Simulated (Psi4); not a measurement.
**CH2GeN− (SMILES N#[C][GeH2-]) at TPSSh/cc-pVDZ**

Aim: the vertical singlet–triplet gap of CH2GeN− at TPSSh/cc-pVDZ, from 2 runs. 

The calculation is run with Psi4 1.11.

**1. Starting point**

The species is CH2GeN− (5 atoms), meant as a singlet with charge -1. SMILES: `N#[C][GeH2-]`. Geometry: a GFN2-xTB relaxation, a rough one for these elements and not checked as a minimum.

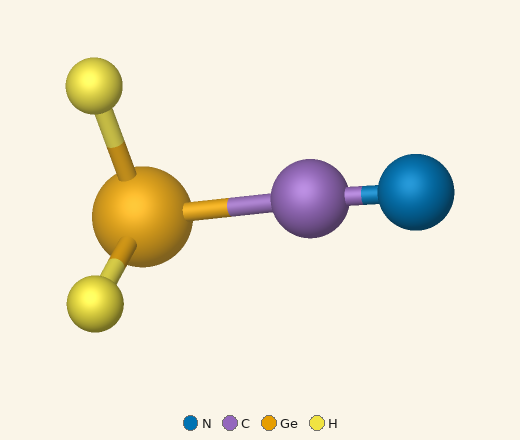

The structure, seen from a chosen angle (nitrogen blue, carbon purple, germanium amber, hydrogen yellow).

**2. A single-point energy at TPSSh/cc-pVDZ**

input.dat

```
memory 1600 mb

molecule system {
  -1 1
  N      1.312220    -1.146800     1.308460
  C      0.698540    -0.577140     0.507840
  Ge    -0.115330     0.254410    -1.086220
  H     -1.622730    -0.214430    -0.512130
  H     -0.272690     1.683960    -0.217940
  symmetry c1
  no_reorient
  no_com
}

set globals {
  puream true
  e_convergence 1e-09
  d_convergence 1e-08
  scf_type pk
  dft_radial_points 99
  dft_spherical_points 590
}

energy_value, wavefunction = energy("tpssh/cc-pVDZ", return_wfn=True)
oeprop(wavefunction, "MAYER_INDICES", "QUADRUPOLE", "DIPOLE")
print_variables()
```

Started as:

```bash
$ psi4 -i input.dat -o output.dat -n 1
```

output.dat:

```text
[...]
  Running in c1 symmetry.
[...]
  Nuclear repulsion =  133.588053856603608
[...]
  Multiplicity = 1
[...]
  Nalpha       = 24
  Nbeta        = 24
[...]
    Number of basis functions: 65
[...]
   @RKS iter   1: -2170.10613012663134   -3.07036e+00   1.92028e-02 DIIS/ADIIS
[...]
   @RKS iter  12: -2171.02790207910584   -4.54747e-13   1.49571e-09 DIIS
[...]
    Orbital Energies [Eh]
    ---------------------
    Doubly Occupied:
       1A   -398.284162     2A    -49.397299     3A    -43.890892
       4A    -43.890565     5A    -43.889676     6A    -14.046044
       7A     -9.936425     8A     -5.942828     9A     -4.109875
      10A     -4.107865    11A     -4.104348    12A     -0.939425
      13A     -0.937896    14A     -0.935340    15A     -0.934067
      16A     -0.932423    17A     -0.667599    18A     -0.337402
      19A     -0.185589    20A     -0.132600    21A     -0.131668
      22A     -0.108846    23A     -0.078941    24A     -0.019902
[...]
  @RKS Final Energy: -2171.02790207910584
   => Energetics <=
    Nuclear Repulsion Energy =            133.5880538566036080
    One-Electron Energy =               -3296.9058210844268615
    Two-Electron Energy =                1075.4648356852201232
    DFT Exchange-Correlation Energy =     -83.1749705365026415
    Empirical Dispersion Energy =           0.0000000000000000
    VV10 Nonlocal Energy =                  0.0000000000000000
    Total Energy =                      -2171.0279020791058429
[...]
 Multipole Moments:
 ------------------------------------------------------------------------------------
     Multipole            Electronic (a.u.)      Nuclear  (a.u.)        Total (a.u.)
 ------------------------------------------------------------------------------------
 L = 1.  Multiply by 2.5417464519 to convert [e a0] to [Debye]
 Dipole X            :        -15.2381425           14.7224783           -0.5156642
 Dipole Y            :          3.9094512           -3.5522883            0.3571629
 Dipole Z            :         44.0798952          -43.9982099            0.0816853
 Magnitude           :                                                    0.6325720
 L = 2.  Multiply by 1.3450342976 to convert [e a0^2] to [Debye ang]
 Quadrupole XX       :        -93.7815614           64.6878498          -29.0937116
 Quadrupole XY       :         52.6014101          -50.0058420            2.5955680
[...]
```

Wall time 45 s (1 thread of Intel Xeon Platinum 8259CL at 2.50GHz (Skylake/Cascade Lake), shared host); peak memory 1.1 GiB.

**3. The triplet: energy and gradient at UTPSSh/cc-pVDZ**

job.dat

```
memory 1600 MB

molecule system {
  -1 3
  N      2.47973642    -2.16713792     2.47263105
  C      1.32004929    -1.09063654     0.95967852
  Ge    -0.21794211     0.48076522    -2.05265831
  H     -3.06651527    -0.40521397    -0.96778544
  H     -0.51530942     3.18222320    -0.41184691
  units au
  symmetry c1
  no_reorient
  no_com
}

set {
  basis                cc-pVDZ
  reference            uks
  puream               true
  e_convergence        1e-09
  d_convergence        1e-08
  scf_type             pk
  dft_radial_points    99
  dft_spherical_points 590
  maxiter              200
}

E, wfn = gradient("tpssh", return_wfn=True)
print_variables()
```

Started as:

```bash
$ psi4 job.dat job.out -n 1
```

job.out:

```text
[...]
  Running in c1 symmetry.
[...]
  Nuclear repulsion =  133.588053876075634
[...]
  Multiplicity = 3
[...]
  Nalpha       = 25
  Nbeta        = 23
[...]
    Number of basis functions: 65
[...]
   @UKS iter   1: -2169.91834364081342   -2.88257e+00   1.91440e-02 ADIIS/DIIS
[...]
   @UKS iter  20: -2170.86381535306282   -1.36424e-12   4.51448e-09 DIIS
[...]
   @S^2 Observed:                2.006661174E+00
[...]
    Orbital Energies [Eh]
    ---------------------
    Alpha Occupied:
       1A   -398.320345     2A    -49.431579     3A    -43.925788
       4A    -43.925088     5A    -43.924172     6A    -14.041915
       7A     -9.921821     8A     -5.980187     9A     -4.147672
      10A     -4.145032    11A     -4.142215    12A     -0.976194
      13A     -0.975602    14A     -0.974851    15A     -0.971039
      16A     -0.970969    17A     -0.666081    18A     -0.357603
      19A     -0.196395    20A     -0.139204    21A     -0.138320
      22A     -0.115840    23A     -0.095123    24A     -0.074462
      25A      0.133244
    Alpha Virtual:
[...]
  @UKS Final Energy: -2170.86381535306282
   => Energetics <=
    Nuclear Repulsion Energy =            133.5880538760756338
    One-Electron Energy =               -3295.7217151869117515
    Two-Electron Energy =                1074.4421662718948483
    DFT Exchange-Correlation Energy =     -83.1723203141217198
    Empirical Dispersion Energy =           0.0000000000000000
    VV10 Nonlocal Energy =                  0.0000000000000000
    Total Energy =                      -2170.8638153530628188
[...]
 Multipole Moments:
 ------------------------------------------------------------------------------------
     Multipole            Electronic (a.u.)      Nuclear  (a.u.)        Total (a.u.)
 ------------------------------------------------------------------------------------
 L = 1.  Multiply by 2.5417464519 to convert [e a0] to [Debye]
 Dipole X            :        -15.1465191           14.7224785           -0.4240406
 Dipole Y            :          3.8644203           -3.5522884            0.3121319
 Dipole Z            :         43.9564499          -43.9982098           -0.0417599
 Magnitude           :                                                    0.5281862
[...]
  -Total Gradient:
     Atom            X                  Y                   Z
    ------   -----------------  -----------------  -----------------
       1       -0.037975690550     0.034167406574    -0.042901296200
       2        0.024371829087    -0.021133142053     0.021088814641
       3        0.036317332724    -0.024688562390    -0.007441686287
       4       -0.004705296480     0.015060865572     0.016106922854
       5       -0.018007366150    -0.003408680901     0.013148529232
[...]
```

Wall time 2 min (1 thread of Intel Xeon Platinum 8259CL at 2.50GHz (Skylake/Cascade Lake), shared host); peak memory 1.1 GiB.

**4. What came out**

At TPSSh/cc-pVDZ:

| quantity | value |
| --- | --- |
| singlet: total energy | -2171.02790 Eh |
| singlet: HOMO energy | -0.54 eV |
| singlet: LUMO energy | 5.16 eV |
| singlet: HOMO–LUMO gap (to an unbound level, set by the basis) | 5.70 eV |
| triplet: total energy | -2170.86382 Eh |
| triplet: HOMO energy (highest over α and β) | 3.63 eV |
| triplet: ⟨S²⟩ | 2.007 |
| triplet: largest force on an atom | 3.430 eV/Å |
| vertical energy of the triplet above the singlet | 4.465 eV |

At this shape the triplet lies 4.47 eV (103 kcal/mol) above the singlet. For an anion a state so high probably lies above electron detachment. The HOMO (triplet) lies at positive energy, 3.63 eV; only total energies tell whether the electron is bound.
